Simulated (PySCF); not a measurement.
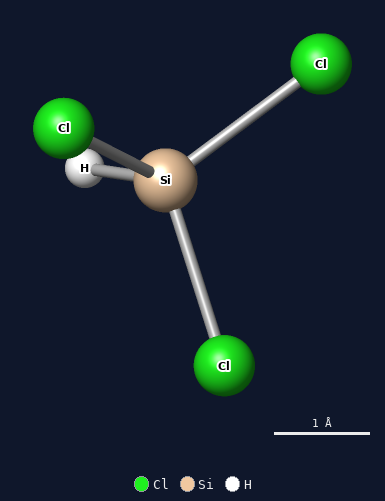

Fig. 1: The structure as given in the input (ball-and-stick view, seen at a tilt).

**Frequency calculation, with input and output: SiHCl$_{3}$**

The run: frequency calculation of SiHCl$_{3}$ (Trichlorosilane). Method and program: B3LYP/pcSseg-1 displacements along normal modes, gas phase (PySCF 2.14.0).

The input sets isotopic masses.

The input
```
{"job": {"xc": "B3LYP", "basis": "pcSseg-1", "grid": 2, "temperatures": [200, 298.15], "kind": "vib", "mass_numbers": [37, 28, 35, 35, 1]}, "charge": 0, "multiplicity": 1}
Cl    -1.414151    -1.348227    -0.499761
Si     0.013451     0.002502     0.102423
Cl    -0.497051     1.881215    -0.557199
Cl     1.837243    -0.529589    -0.682221
H      0.094997     0.005509     1.568017
```

The first line tells a small driver script what to run in PySCF; the rest is the geometry in Å.

Launched with:
```bash
OMP_NUM_THREADS=1 python <driver script> task.json out
```

Log
```
mode    cm-1    km/mol   phi_rrr   E(+)/cm-1  E(-)/cm-1
  1    169.37     2.73       0.8      30.50      30.51
  2    170.55     2.69      -9.7      30.39      31.04
  3    246.56    10.94       1.5      44.44      44.33
  4    477.75    34.41      44.1      87.58      84.41
  5    578.51   150.12     -70.1     101.75     106.73
  6    582.01   151.99       3.1     104.96     104.80
  7    811.34   157.69       2.6     147.57     147.35
  8    811.54   157.51      35.8     148.95     145.98
  9   2334.40    63.37    1273.9     469.05     377.55
```

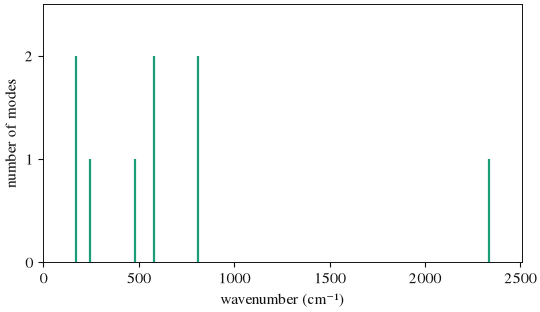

Fig. 2: Harmonic vibrational wavenumbers from the force constants; neighbouring modes closer than 10 cm⁻¹ are counted in one stick. 9 modes from 169 to 2334 cm⁻¹, none imaginary.

Results in brief

| quantity | value |
| --- | --- |
| outcome | converged |
| wavenumbers, lowest and highest | 169 and 2334 cm⁻¹ |
| hardware | 1 CPU thread, shared host |
| wall time | 1.7 min |
| peak memory | 0.52 GiB |

Hardware: one thread of Arm Neoverse V1. The machine was shared with other jobs.
